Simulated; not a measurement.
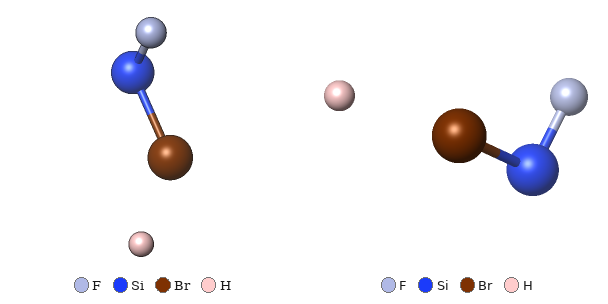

Figure made from data computed with an electronic-structure code.

The same structure drawn twice, from different directions.

State: charge −1, singlet.

### Which formula does it have?

BrFHSi⁻, 4 atoms: 1 bromine, 1 fluorine, 1 hydrogen and 1 silicon. Judged by distances it falls into 2 fragments: SiBrF, H.

### How many sets of symmetry-equivalent atoms are there?

4: 1 F, 1 Si, 1 Br, 1 H.

### What is the point group of this geometry?

C1.

### How many bonds of each kind are drawn?

1 F–Si, 1 Br–Si. Sticks follow a distance rule.

Run time: the PBE0-D4/def2-TZVPD run behind this (4 atoms in its input) took 33 s of wall time on 2 threads of Arm Neoverse V2. The host was shared with other jobs. The program was a development build.
